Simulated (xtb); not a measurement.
**Run report: C2H4BCl, geometry relaxation (part 1 of 3)**

The run: geometry relaxation of C2H4BCl, SMILES C=CBCl. Method and program: GFN1-xTB (xtb 6.7.1).

The geometry comes from this level: PBE0-D4/def2-TZVP.

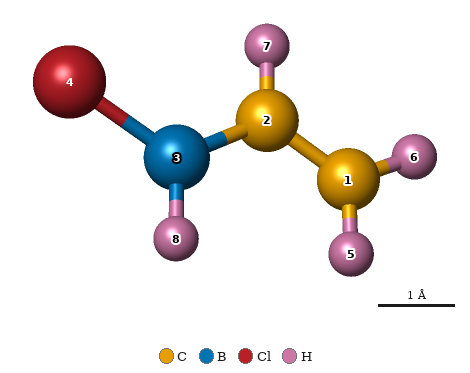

**Figure 1.** The structure as given in the input (ball-and-stick view, seen at a tilt; atoms are numbered from 1 in the order of the input).

Input (struc.xyz):
```
8

C      0.35740000     1.21990000    -0.26000000
C      0.35380000     0.05770000     0.40110000
B     -0.52860000    -1.09440000    -0.08640000
Cl    -0.55510000    -2.62760000     0.75660000
H     -0.25970000     1.36040000    -1.14280000
H      0.96510000     2.06700000     0.04490000
H      0.98400000    -0.04870000     1.28130000
H     -1.22500000    -0.99150000    -1.05040000
```

Launch command:
```bash
xtb --ohess vtight --gfn1 --chrg 0 -- struc.xyz | tee out.txt
```

Log:
```
* xtb version 6.7.1
   ID    Z sym.   atoms
    1    6 C      1, 2
    2    5 B      3
    3   17 Cl     4
    4    1 H      5-8

           -------------------------------------------------
          |                Calculation Setup                |
           -------------------------------------------------

          program call               : xtb --ohess vtight --gfn1 --chrg 0 -- struc.xyz
          coordinate file            : struc.xyz
          omp threads                :                     1

########################################################################
[WARNING] Please study the warnings concerning your input carefully
-1- prog_main_parseArguments: The use of '--gfn1' is discouraged, please use '--gfn 1' next time
########################################################################

           -------------------------------------------------
          |                 G F N 1 - x T B                 |
           -------------------------------------------------

      * Hamiltonian:
        H0-scaling (s, p, d)           1.850000    2.250000    2.000000
        zeta-weighting                 0.000000
      * Dispersion:
        s8                             2.400000
        a1                             0.630000
        a2                             5.000000
        s9                             0.000000
      * Repulsion:
        kExp                           1.500000
        rExp                           1.000000
      * Coulomb:
        alpha                          2.000000
        third order                    atomic
        anisotropic                    false
      * Halogen bond correction:
        rad-scale                      1.300000
        damping                        0.440000

          ...................................................
          :                      SETUP                      :
          :.................................................:
          :  # basis functions                  30          :
          :  # atomic orbitals                  29          :
          :  # shells                           17          :
          :  # electrons                        22          :
          :  # halogen bonds                     0          :
          :  max. iterations                   250          :
          :  Hamiltonian                  GFN1-xTB          :
          :  restarted?                      false          :
          :  GBSA solvation                  false          :
          :  PC potential                    false          :
          :  electronic temp.          300.0000000     K    :
          :  accuracy                    1.0000000          :
          :  -> integral cutoff          0.2500000E+02      :
          :  -> integral neglect         0.1000000E-07      :
          :  -> SCF convergence          0.1000000E-05 Eh   :
          :  -> wf. convergence          0.2000000E-04 e    :
          :  Broyden damping             0.4000000          :
          :  net charge                          0          :
          :  unpaired electrons                  0          :
          ...................................................

 iter      E             dE          RMSdq      gap      omega  full diag
   1    -12.1464340 -0.121464E+02  0.828E+00    3.97       0.0  T
   2    -12.1634288 -0.169948E-01  0.493E+00    3.66       1.0  T
   3    -12.1633596  0.692018E-04  0.985E-01    3.27       1.0  T
   4    -12.1662224 -0.286278E-02  0.210E-01    3.51       1.0  T
   5    -12.1662943 -0.718975E-04  0.681E-02    3.51       1.0  T
   6    -12.1663020 -0.772176E-05  0.414E-02    3.49       1.0  T
   7    -12.1663095 -0.754452E-05  0.456E-03    3.49       7.7  T
   8    -12.1663096 -0.973584E-07  0.185E-03    3.49      19.1  T
   9    -12.1663096 -0.123423E-07  0.190E-04    3.49     185.6  T
  10    -12.1663096 -0.684715E-10  0.122E-04    3.49     290.0  T

   *** convergence criteria satisfied after 10 iterations ***

         #    Occupation            Energy/Eh            Energy/eV
      -------------------------------------------------------------
         1        2.0000           -0.9078150             -24.7029
       ...           ...                  ...                  ...
         5        2.0000           -0.5544662             -15.0878
         6        2.0000           -0.5250403             -14.2871
         7        2.0000           -0.4916875             -13.3795
         8        2.0000           -0.4902065             -13.3392
         9        2.0000           -0.4843182             -13.1790
        10        2.0000           -0.4632489             -12.6056
        11        2.0000           -0.4418298             -12.0228 (HOMO)
        12                         -0.3134612              -8.5297 (LUMO)
        13                         -0.1980033              -5.3879
        14                         -0.1340986              -3.6490
        15                         -0.1158234              -3.1517
        16                         -0.1017479              -2.7687
       ...                                ...                  ...
        29                          0.5737011              15.6112
      -------------------------------------------------------------
                  HL-Gap            0.1283686 Eh            3.4931 eV
             Fermi-level           -0.3776455 Eh          -10.2763 eV

 SCC (total)                   0 d,  0 h,  0 min,  0.003 sec
 SCC setup                      ...        0 min,  0.000 sec (  1.568%)
 Dispersion                     ...        0 min,  0.000 sec (  0.929%)
 classical contributions        ...        0 min,  0.000 sec (  0.403%)
 integral evaluation            ...        0 min,  0.001 sec ( 23.876%)
 iterations                     ...        0 min,  0.001 sec ( 32.633%)
 molecular gradient             ...        0 min,  0.001 sec ( 38.800%)
 printout                       ...        0 min,  0.000 sec (  1.556%)

         :::::::::::::::::::::::::::::::::::::::::::::::::::::
         ::                     SUMMARY                     ::
         :::::::::::::::::::::::::::::::::::::::::::::::::::::
         :: total energy             -12.027713866649 Eh    ::
         :: gradient norm              0.009146996545 Eh/a0 ::
         :: HOMO-LUMO gap              3.493086349592 eV    ::
         ::.................................................::
         :: SCC energy               -12.166309647893 Eh    ::
         :: -> electrostatic           0.003970046172 Eh    ::
         :: repulsion energy           0.140930689721 Eh    ::
         :: dispersion energy         -0.002334908477 Eh    ::
         :: halogen bond corr.         0.000000000000 Eh    ::
         :: add. restraining           0.000000000000 Eh    ::
         :: total charge               0.000000000000 e     ::
         :::::::::::::::::::::::::::::::::::::::::::::::::::::

      -----------------------------------------------------------
     |                   =====================                   |
     |                        A N C O P T                        |
     |                   =====================                   |
     |               Approximate Normal Coordinate               |
     |                Rational Function Optimizer                |
      -----------------------------------------------------------
      -----------------------------------------------------------
     |                   =====================                   |
     |                        A N C O P T                        |
     |                   =====================                   |
     |               Approximate Normal Coordinate               |
     |                Rational Function Optimizer                |
      -----------------------------------------------------------

          ...................................................
          :                      SETUP                      :
          :.................................................:
          :   optimization level         verytight          :
          :   max. optcycles                   200          :
          :   ANC micro-cycles                  20          :
          :   degrees of freedom                18          :
          :.................................................:
          :   RF solver                   davidson          :
          :   write xtbopt.log                true          :
          :   linear?                        false          :
          :   energy convergence         0.1000000E-06 Eh   :
          :   grad. convergence          0.2000000E-03 Eh/α :
          :   maxmium RF displ.          1.0000000          :
          :   Hlow (freq-cutoff)         0.1000000E-01      :
          :   Hmax (freq-cutoff)         5.0000000          :
          :   S6 in model hess.         20.0000000          :
          ...................................................

generating ANC from exact Hessian ...
Using Lindh-Hessian (1995)
 Shifting diagonal of input Hessian by    5.1483064417832056E-003
 Lowest  eigenvalues of input Hessian
    0.000000    0.000000    0.000000    0.000000    0.000000    0.000000
    0.010000    0.013023    0.021258    0.028313    0.041810    0.050110
    0.077088    0.092683    0.098738    0.180758    0.187311    0.300801
 Highest eigenvalues
    0.560859    0.768685    1.064092    1.184144    1.425461    1.833212

........................................................................
.............................. CYCLE    1 ..............................
........................................................................

 iter      E             dE          RMSdq      gap      omega  full diag
   1    -12.1663096 -0.121663E+02  0.280E-05    3.49       0.0  T
   2    -12.1663096 -0.295586E-11  0.342E-06    3.49   10349.4  T
   3    -12.1663096 -0.177636E-13  0.903E-07    3.49   39131.6  T
     SCC iter.                  ...        0 min,  0.000 sec
     gradient                   ...        0 min,  0.001 sec
 * total energy  :   -12.0277139 Eh     change       -0.5764811E-10 Eh
   gradient norm :     0.0091469 Eh/α   predicted     0.0000000E+00 (-100.00%)
   displ. norm   :     0.0705281 α      lambda       -0.2964238E-03
   maximum displ.:     0.0565761 α      in ANC's #3, #7, #9, ...

........................................................................
.............................. CYCLE    2 ..............................
........................................................................

 iter      E             dE          RMSdq      gap      omega  full diag
   1    -12.1677650 -0.121678E+02  0.156E-02    3.49       0.0  T
   2    -12.1677658 -0.756976E-06  0.748E-03    3.50       4.7  T
   3    -12.1677658 -0.485350E-07  0.239E-03    3.50      14.8  T
   4    -12.1677659 -0.233056E-08  0.585E-04    3.50      60.4  T
   5    -12.1677659 -0.700849E-09  0.283E-04    3.50     124.8  T
   6    -12.1677659 -0.936105E-10  0.554E-05    3.50     638.1  T
   7    -12.1677659 -0.652101E-11  0.276E-06    3.50   12807.9  T
     SCC iter.                  ...        0 min,  0.001 sec
     gradient                   ...        0 min,  0.001 sec
 * total energy  :   -12.0279153 Eh     change       -0.2014321E-03 Eh
   gradient norm :     0.0043312 Eh/α   predicted    -0.1489503E-03 ( -26.05%)
   displ. norm   :     0.0770603 α      lambda       -0.1074436E-03
   maximum displ.:     0.0745972 α      in ANC's #3, #7, #9, ...

........................................................................
.............................. CYCLE    3 ..............................
........................................................................

 iter      E             dE          RMSdq      gap      omega  full diag
   1    -12.1683486 -0.121683E+02  0.116E-02    3.50       0.0  T
   2    -12.1683493 -0.649673E-06  0.470E-03    3.50       7.5  T
   3    -12.1683493 -0.478908E-07  0.225E-03    3.51      15.7  T
   4    -12.1683493 -0.664540E-08  0.668E-04    3.51      52.9  T
   5    -12.1683493 -0.280025E-09  0.245E-04    3.51     144.3  T
   6    -12.1683493 -0.294769E-10  0.532E-05    3.51     664.4  T
   7    -12.1683493 -0.444089E-11  0.249E-06    3.51   14195.7  T
     SCC iter.                  ...        0 min,  0.001 sec
     gradient                   ...        0 min,  0.001 sec
 * total energy  :   -12.0279805 Eh     change       -0.6520859E-04 Eh
   gradient norm :     0.0015269 Eh/α   predicted    -0.5404129E-04 ( -17.13%)
   displ. norm   :     0.0531169 α      lambda       -0.1576469E-04
   maximum displ.:     0.0527549 α      in ANC's #3, #6, #9, ...

........................................................................
.............................. CYCLE    4 ..............................
........................................................................
```

Cost: the xtb run behind this (8 atoms in its input) took 0.17 s on one thread of AMD EPYC 9R45 (Zen 5). The host was shared with other jobs, which can slow a run.
